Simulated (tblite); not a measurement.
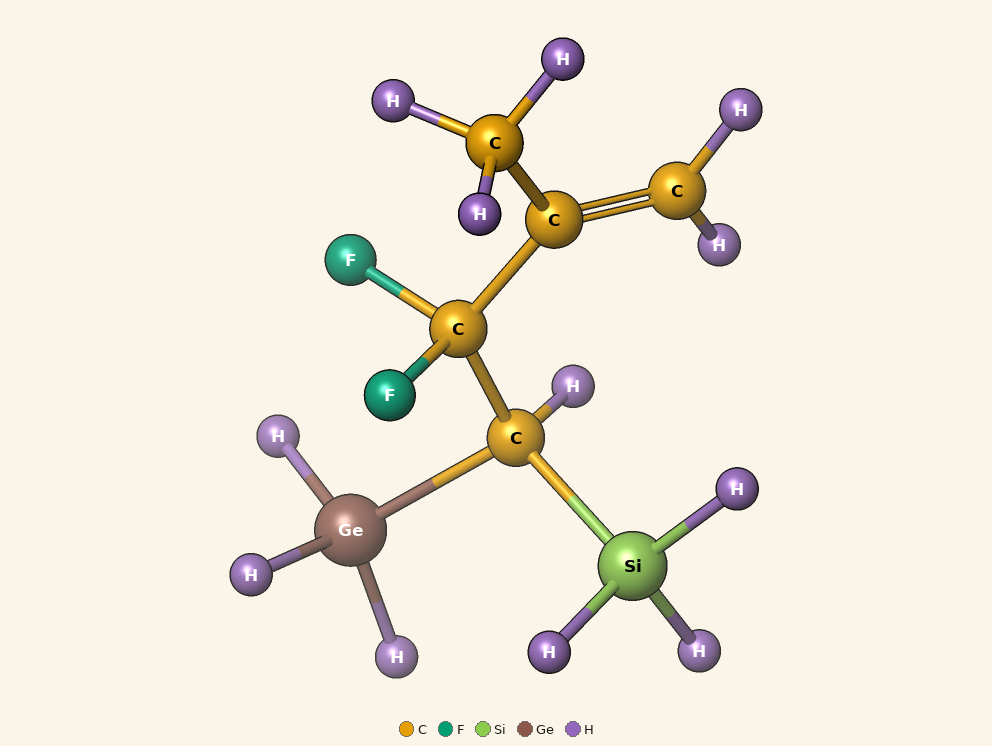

Depth is shown by fading: the farther an atom, the more it takes the colour of the background. Computed geometry: GFN2-xTB optimisation. A GFN2-xTB frequency run at this geometry shows a minimum.

Q: Which symmetry elements does this geometry have?

A: It has no symmetry element but the identity, so the point group is C1. The group has 1 operation. The geometry is chiral, and symmetry allows a dipole moment.

Cost: the GFN2-xTB harmonic vibrations run behind this (21 atoms in its input) took 1.9 s of wall time on one thread of Arm Neoverse N1, with a peak memory of 0.18 GiB. The host was shared with other jobs.
